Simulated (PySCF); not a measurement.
**C5H7NSSi: NMR shielding calculation**

C5H7NSSi, SMILES [SiH3]Sc1ccccn1, computed with GIAO PBE0/pcSseg-1 NMR shielding, non-relativistic, gas phase (PySCF 2.14.0).

The geometry comes from this level: GFN2-xTB, MD frame at 625 fs, 400 K. It belongs to a series of runs on one base structure; here: MD frame at 625 fs, 400 K. Figures and captions count atoms from 1; the log counts them from 0 in places.

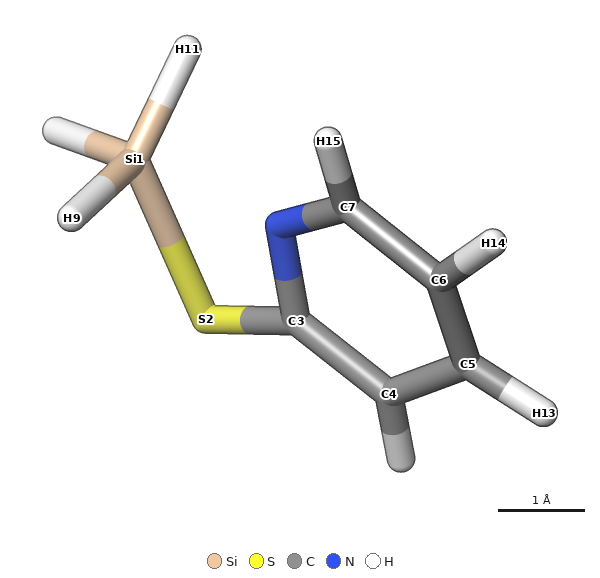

Figure 1. The structure (stick view, seen at a tilt; atoms are numbered from 1 in the order of the input).

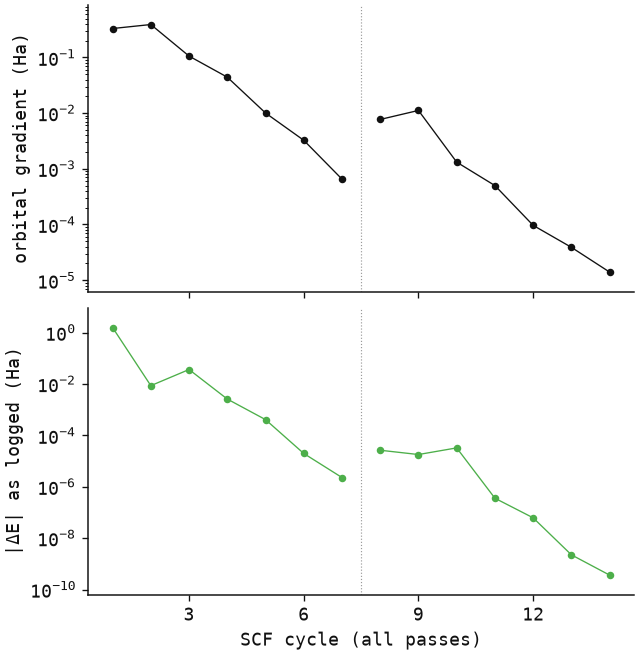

Figure 2. Convergence of the self-consistent field: orbital gradient and size of the energy change against the SCF cycle. The dotted line marks the change from a coarse to the final integration grid. The first 7 cycles use a coarse grid, the final grid takes over at cycle 8, and the field converges after 14 cycles in all.

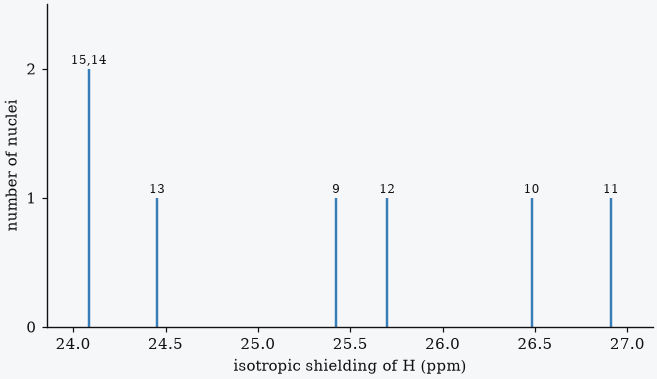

Figure 3. Isotropic shieldings of the hydrogen nuclei in this fixed geometry, labelled by atom number; shielding grows to the right, so chemical shift grows to the left. The least shielded is H15 (24.1 ppm), the most shielded H11 (26.9 ppm).

The input that produced these results follows, with the program's output.

Input file
```
{"job": {"kind": "nmr", "xc": "PBE0", "basis": "pcSseg-1", "pop": false}, "charge": 0, "multiplicity": 1}
Si     2.420400     0.593400     0.337300
S      1.719000    -0.740000    -1.373600
C      0.202900    -0.572300    -0.673200
C     -0.969900    -1.220300    -1.035700
C     -2.017500    -1.195600    -0.153300
C     -1.942400    -0.324300     0.881700
C     -0.690700     0.235200     1.215500
N      0.379600     0.073700     0.469700
H      1.837900     1.923400    -0.182100
H      3.879400     0.441100     0.008400
H      2.584100     0.194900     1.697100
H     -0.990000    -1.777800    -1.851000
H     -2.880400    -1.775700    -0.351900
H     -2.685900    -0.165500     1.721000
H     -0.659100     0.905200     2.043400
```

The first line tells a small driver script what to run in PySCF; the rest is the geometry in Å.

Run as:
```bash
OMP_NUM_THREADS=1 python <driver script> task.json out
```

Log
```
coarse grid: 14080 points
cycle   1  E = -936.4572377199  dE =  1.578e+00  |g| = 3.304e-01  |ddm| = 3.941e+00
cycle   2  E = -936.4486041622  dE =  8.634e-03  |g| = 3.897e-01  |ddm| = 8.430e-01
cycle   3  E = -936.4852770702  dE = -3.667e-02  |g| = 1.057e-01  |ddm| = 4.967e-01
cycle   4  E = -936.4878731801  dE = -2.596e-03  |g| = 4.419e-02  |ddm| = 1.549e-01
cycle   5  E = -936.4882843313  dE = -4.112e-04  |g| = 1.004e-02  |ddm| = 3.846e-02
cycle   6  E = -936.4883041157  dE = -1.978e-05  |g| = 3.250e-03  |ddm| = 1.124e-02
cycle   7  E = -936.4883064026  dE = -2.287e-06  |g| = 6.517e-04  |ddm| = 3.895e-03
final grid: 128312 points
cycle   8  E = -936.5356796355  dE = -2.641e-05  |g| = 7.690e-03  |ddm| = 3.317e-02
cycle   9  E = -936.5356616674  dE =  1.797e-05  |g| = 1.116e-02  |ddm| = 2.208e-02
cycle  10  E = -936.5356942889  dE = -3.262e-05  |g| = 1.316e-03  |ddm| = 1.480e-02
cycle  11  E = -936.5356946467  dE = -3.578e-07  |g| = 4.990e-04  |ddm| = 1.691e-03
cycle  12  E = -936.5356947084  dE = -6.171e-08  |g| = 9.628e-05  |ddm| = 6.211e-04
cycle  13  E = -936.5356947106  dE = -2.242e-09  |g| = 3.882e-05  |ddm| = 1.408e-04
cycle  14  E = -936.5356947110  dE = -3.631e-10  |g| = 1.393e-05  |ddm| = 5.501e-05
converged SCF energy = -936.5356947110

GIAO shielding tensors (ppm)
atom      isotropic    diamagn.    paramagn.     s11        s22        s33       span
  0 Si     461.825     873.653    -411.828    350.383    475.834    559.258    208.875
  1 S      399.978    1057.651    -657.673    116.429    352.992    730.514    614.085
  2 C       19.384     257.960    -238.576    -74.168    -23.267    155.588    229.756
  3 C       67.182     251.280    -184.098    -37.542     57.309    181.780    219.322
  4 C       49.070     253.403    -204.333    -62.312     23.021    186.503    248.815
  5 C       62.793     257.450    -194.657    -45.248     61.255    172.373    217.621
  6 C       33.465     252.220    -218.755    -73.016     24.840    148.571    221.587
  7 N      -48.532     337.767    -386.299   -187.732   -118.657    160.793    348.525
  8 H       25.424      26.530      -1.107     22.767     23.194     30.310      7.543
  9 H       26.482      26.099       0.383     22.268     24.835     32.342     10.074
 10 H       26.912      28.772      -1.861     22.361     26.583     31.792      9.431
 11 H       25.700      34.664      -8.963     22.382     23.467     31.252      8.870
 12 H       24.455      30.187      -5.733     21.796     24.490     27.078      5.281
 13 H       24.094      28.721      -4.628     20.979     24.946     26.356      5.377
 14 H       24.076      32.312      -8.236     20.371     23.549     28.308      7.938
```

Results in brief

| quantity | value |
| --- | --- |
| outcome | converged |
| total energy | −936.535695 hartree |
| HOMO | −6.53 eV |
| LUMO | −1.59 eV |
| dipole moment | 4.55 D |
| isotropic shielding, Si | 461.8 ppm |
| isotropic shielding, S | 400.0 ppm |
| isotropic shielding, C | 19.4 to 67.2 ppm |
| isotropic shielding, N | −48.5 ppm |
| isotropic shielding, H | 24.1 to 26.9 ppm |
| hardware | 1 CPU thread, shared host |
| wall time | 74 s |
| peak memory | 0.85 GiB |
